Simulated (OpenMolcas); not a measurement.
Excited-state calculation of CH5FGeO (part 1 of 3)

- system: CH5FGeO, SMILES [CH3][GeH]([OH])[F]
- method: MC-PDFT (ftPBE)/ANO-S-VDZP (OpenMolcas 26.06)

The geometry comes from this level: PBE0-D4/def2-TZVP.

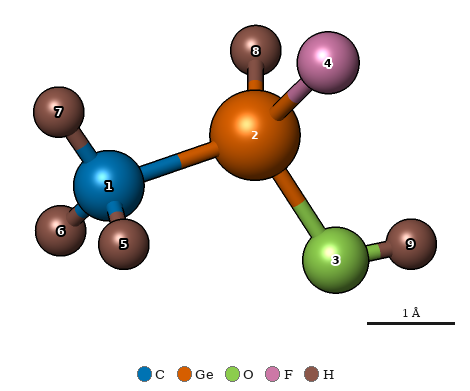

**Figure 1.** The structure (ball-and-stick view, seen at a tilt; atoms are numbered from 1 in the order of the input). Sticks mark near contacts. Bond lengths as drawn: C–Ge 1.92 Å, C–H 1.09 Å, F–Ge 1.74 Å, Ge–H 1.54 Å, Ge–O 1.77 Å and H–O 0.96 Å.

**Input file**
```
&GATEWAY
 XBAS
 C.ANO-S-VDZP
 Ge.ANO-S-VDZP
 O.ANO-S-VDZP
 F.ANO-S-VDZP
 H.ANO-S-VDZP
 End of Basis
 ZMAT
 C1
 Ge2 1 1.922982
 O3 2 1.765877 1 106.98789
 F4 2 1.744543 3 106.78923 1 115.91498
 H5 1 1.090174 2 108.8853 4 -60.94238
 H6 1 1.090616 5 109.06143 2 120.20524
 H7 1 1.090145 5 109.26788 6 119.3421
 H8 2 1.538085 4 104.42043 3 -117.90924
 H9 3 0.959687 2 113.56644 8 49.93046
 End of ZMAT
 RICD

&SEWARD

&RASSCF
 FileOrb
 $CurrDir/step2.RasOrb
 Spin
 1
 Nactel
 4 0 0
 Inactive
 28
 Ras2
 4
 CIRoot
 4 4 1
 OrbListing
 Nothing
 CMSI

&MCPDFT
 KSDFT
 FT:PBE
 MSPDFT
```

Command:
```bash
export MOLCAS_MEM=1860
pymolcas step10.inp > step10.log
```

**Log**
```
--- Start Module: gateway ---

                                              &GATEWAY

                       available to each process: 1.9 GB of memory, 1 thread

++    Symmetry information:
      ---------------------

                    Character Table for C1

                             E
                    a        1  x, y, xy, Rz, z, xz, Ry, yz, Rx, I
--

++    Basis set information:
      ----------------------

      Basis set label: C.ANO-S...3S2P1D.

      Electronic valence basis set:
      ------------------
      Associated Effective Charge   6.000000 au
      Associated Actual Charge      6.000000 au
      Nuclear Model: Point charge

      Shell  nPrim  nBasis  Cartesian Spherical Contaminant
         s      10       3        X
         p       6       2        X
         d       3       1                 X

      Basis set label: GE.ANO-S...5S4P2D.

      Electronic valence basis set:
      ------------------
      Associated Effective Charge  32.000000 au
      Associated Actual Charge     32.000000 au
      Nuclear Model: Point charge

      Shell  nPrim  nBasis  Cartesian Spherical Contaminant
         s      17       5        X
         p      15       4        X
         d       9       2                 X

      Basis set label: O.ANO-S...3S2P1D.

      Electronic valence basis set:
      ------------------
      Associated Effective Charge   8.000000 au
      Associated Actual Charge      8.000000 au
      Nuclear Model: Point charge

      Shell  nPrim  nBasis  Cartesian Spherical Contaminant
         s      10       3        X
         p       6       2        X
         d       3       1                 X

      Basis set label: F.ANO-S...3S2P1D.

      Electronic valence basis set:
      ------------------
      Associated Effective Charge   9.000000 au
      Associated Actual Charge      9.000000 au
      Nuclear Model: Point charge

      Shell  nPrim  nBasis  Cartesian Spherical Contaminant
         s      10       3        X
         p       6       2        X
         d       3       1                 X

      Basis set label: H.ANO-S...2S1P.

      Electronic valence basis set:
      ------------------
      Associated Effective Charge   1.000000 au
      Associated Actual Charge      1.000000 au
      Nuclear Model: Point charge

      Shell  nPrim  nBasis  Cartesian Spherical Contaminant
         s       7       2        X
         p       3       1        X
--

++    Molecular structure info:
      -------------------------

                    ************************************************
                    **** Cartesian Coordinates / bohr, angstrom ****
                    ************************************************

     Center  Label                x              y              z                     x              y              z
        1      C1               0.000000       0.000000       0.000000              0.000000       0.000000       0.000000
        2      GE2              0.000000       0.000000       3.633909              0.000000       0.000000       1.922982
        3      O3               3.191418       0.000000       4.608886              1.688826       0.000000       2.438918
        4      F4              -1.313719      -2.838808       4.674870             -0.695190      -1.502232       2.473834
        5      H5               1.148727      -1.574777      -0.666812              0.607880      -0.833336      -0.352862
        6      H6               0.797839       1.762889      -0.709404              0.422198       0.932881      -0.375401
        7      H7              -1.921425      -0.210574      -0.712527             -1.016774      -0.111431      -0.377053
        8      H8              -1.523079       2.052785       5.017525             -0.805979       1.086287       2.655160
        9      H9               3.399221      -0.019485       6.410382              1.798790      -0.010311       3.392228

                    ***************************************
                    *    InterNuclear Distances / bohr    *
                    ***************************************

               1 C1            2 GE2           3 O3            4 F4            5 H5            6 H6
    1 C1       0.000000
    2 GE2      3.633909        0.000000
    3 O3       5.605977        3.337024        0.000000
    4 F4       5.624864        3.296708        5.325359        0.000000
    5 H5       2.060130        4.721833        5.872436        6.016226        0.000000
    6 H6       2.060966        4.754860        6.092718        7.390852        3.356331        0.000000
    7 H7       2.060075        4.756861        7.382611        6.025028        3.359907        3.359905
    8 H8       5.631097        2.906559        5.158235        4.908047        7.253237        6.186147
    9 H9       7.255899        4.389064        1.813546        5.759548        7.587511        7.786873

               7 H7            8 H8            9 H9
    7 H7       0.000000
    8 H8       6.173732        0.000000
    9 H9       8.892784        5.519364        0.000000

                    *******************************************
                    *    InterNuclear Distances / angstrom    *
                    *******************************************

               1 C1            2 GE2           3 O3            4 F4            5 H5            6 H6
    1 C1       0.000000
    2 GE2      1.922982        0.000000
    3 O3       2.966555        1.765877        0.000000
    4 F4       2.976550        1.744543        2.818059        0.000000
    5 H5       1.090174        2.498686        3.107559        3.183650        0.000000
    6 H6       1.090616        2.516164        3.224128        3.911071        1.776094        0.000000
    7 H7       1.090145        2.517222        3.906709        3.188307        1.777986        1.777985
    8 H8       2.979848        1.538085        2.729621        2.597227        3.838248        3.273568
    9 H9       3.839657        2.322592        0.959687        3.047821        4.015138        4.120636

               7 H7            8 H8            9 H9
    7 H7       0.000000
    8 H8       3.266998        0.000000
    9 H9       4.705859        2.920722        0.000000

                    **************************************
                    *    Valence Bond Angles / degree    *
                    **************************************
                          Atom centers                 Phi
                      5 H5       1 C1       6 H6       109.06
                      5 H5       1 C1       7 H7       109.27
                      6 H6       1 C1       7 H7       109.24
--

            Nuclear Potential Energy            316.98996771 au

--- Stop Module: gateway /rc=_RC_ALL_IS_WELL_ ---

--- Start Module: seward ---

                                              &SEWARD

                       available to each process: 1.9 GB of memory, 1 thread

               SEWARD will generate:
                  Multipole Moment integrals up to order  2
                  Kinetic Energy integrals
                  Nuclear Attraction integrals (point charge)
                  One-Electron Hamiltonian integrals
                  Velocity integrals
                  Orbital angular momentum around (  0.2223  -0.4121   3.4979 )
                  Velocity quadrupole around (  0.2223  -0.4121   3.4979 )
                  RI decomposed two-electron repulsion integrals stored Cholesky style
                   - acCD auxiliary basis
                   - CD Threshold:   1.00E-04

                   Integrals are discarded if absolute value <: 1.00E-14
                   Integral cutoff threshold is set to       <: 1.00E-16

            Nuclear Potential Energy            316.98996771 au

      Basis set specifications :
      Symmetry species         a
      Basis functions           94

--- Stop Module: seward /rc=_RC_ALL_IS_WELL_ ---
--- Module seward spent 1 second ---

--- Start Module: rasscf ---

                                              &RASSCF

                       available to each process: 1.9 GB of memory, 1 thread

      Header of the ONEINT file:
      --------------------------

      OrdInt status: non-squared

      Cartesian coordinates in angstrom:
      -----------------------------------------------------
      No.  Label        X            Y            Z
      -----------------------------------------------------
       1   C1         0.00000000   0.00000000   0.00000000
       2   GE2        0.00000000   0.00000000   1.92298200
       3   O3         1.68882566   0.00000000   2.43891753
       4   F4        -0.69519035  -1.50223242   2.47383443
       5   H5         0.60788038  -0.83333631  -0.35286172
       6   H6         0.42219804   0.93288074  -0.37540059
       7   H7        -1.01677449  -0.11143102  -0.37705290
       8   H8        -0.80597853   1.08628706   2.65515992
       9   H9         1.79879010  -0.01031098   3.39222789
      -----------------------------------------------------
      Nuclear repulsion energy =  316.98996771

++    Wave function specifications:
      -----------------------------

      Number of closed shell electrons          56
      Number of electrons in active shells       4
      Max number of holes in RAS1 space          0
      Max nr of electrons in RAS3 space          0
      Number of inactive orbitals               28
      Number of active orbitals                  4
      Number of secondary orbitals              62
      Spin quantum number                      0.0
      State symmetry                             1
--

++    Orbital specifications:
      -----------------------

      Symmetry species                           1
                                                 a
      Frozen orbitals                            0
      Inactive orbitals                         28
      Active orbitals                            4
      RAS1 orbitals                              0
      RAS2 orbitals                              4
      RAS3 orbitals                              0
      Secondary orbitals                        62
      Deleted orbitals                           0
      Number of basis functions                 94
--

++    CI expansion specifications:
      ----------------------------

      Number of CSFs                            20
      Number of spin combinations               21
      Number of determinants                    36
      Number of root(s) required                 4
      Root chosen for geometry opt.              4
      CI roots used                              1     2     3     4
      weights                                0.250 0.250 0.250 0.250
      highest root included in the CI            4
      max. size of the explicit Hamiltonian     20
--

++    Optimization specifications:
      ----------------------------

      RASSCF algorithm: LK RI/DF
      Maximum number of macro iterations       200
      Maximum number of SX iterations          100
      Threshold for RASSCF energy            1.000E-08
      Threshold for max MO rotation          1.000E-01
      Threshold for max BLB element          1.000E-04
      Level shift parameter                  5.000E-01
      Make Quasi-Newton update
--

      The MO-coefficients are taken from the file:
      step2.RasOrb
      Title: RASSCF average (pseudo-natural) orbitals

      Total molecular charge    0.00

      ************************************************************************************************************************
      *                                            Wave function control section                                             *
      ************************************************************************************************************************

                                         RASSCF iterations: Energy and convergence statistics
                                         ----------------------------------------------------

          iter iter root      energy       change     param      element    value   shift minimum  type update hh:mm:ss
 Nr of preliminary CI iterations:   1
      Total energies have been shifted. Add                -2000.00 au
        1   1    3    0  -290.34244342    0.00E+00  -1.59E-05   22  35 1 -3.63E-06   0.42   0.00    SX    NO    0:00:00
        2   1    3    0  -290.34244342   -6.01E-10   1.18E-05   31  42 1 -2.60E-06   0.42   0.00    SX    NO    0:00:00
        3   1    3    0  -290.34244342   -2.82E-10   8.87E-06   31  42 1 -1.95E-06   0.42   0.00    SX    NO    0:00:00
        4   1    3    0  -290.34244342   -1.53E-10  -6.91E-06   31  42 1 -1.48E-06   0.42   0.00    SX    NO    0:00:00
      Convergence after  4 iterations
        5   1    3    0  -290.34244342   -9.73E-11  -6.91E-06   31  42 1 -1.13E-06   0.42   0.00    SX    NO    0:00:00

    CMS INTERMEDIATE-STATE OPTIMIZATION
     START MATRIX          XMS INTERMEDIATE STATES
     OPT ALGO                               NEWTON
     Q_a-a THRESHOLD                      1.00E-08
     GRAD  THRESHOLD                      1.00E-10
     MAX CYCLES                                100
     MIN CYCLES                                  5
 =======================================================================
      Cycle       Q_a-a        Difference  # Pos.     Largest    Step
                                           Hessian    Gradient   Scaled
 -----------------------------------------------------------------------
         0     17.61387558     0.00E+000      0     0.0000E+000   1.0
         1     17.62142179     7.55E-003      1     6.6886E-002   1.0
         2     17.61350698    -7.91E-003      1     5.7297E-003   1.0
         3     17.62047865     6.97E-003      1     5.4953E-002   1.0
         4     17.62154031     1.06E-003      0     2.3578E-002   1.0
         5     17.61906164    -2.48E-003      1     1.0090E-002   1.0
         6     17.62164889     2.59E-003      1     2.5855E-002   1.0
         7     17.62196578     3.17E-004      0     4.4061E-003   1E-1
         8     17.62227674     3.11E-004      0     3.8044E-003   1.0
         9     17.62238294     1.06E-004      0     2.9410E-003   1.0
        10     17.62238429     1.35E-006      0     6.4076E-004   1.0
        11     17.62238429     1.83E-010      0     3.5465E-006   1.0
        12     17.62238429    -3.55E-015      0     9.5608E-010   1.0
        13     17.62238429     0.00E+000      0     5.6553E-016   1.0
    CONVERGENCE REACHED
 =======================================================================

 =======================================================================
```

Cost: the OpenMolcas run behind this (9 atoms in its input) took 8.4 s of wall time on one thread of Intel Xeon 6975P-C (Granite Rapids). The host was shared with other jobs, which can slow a run.
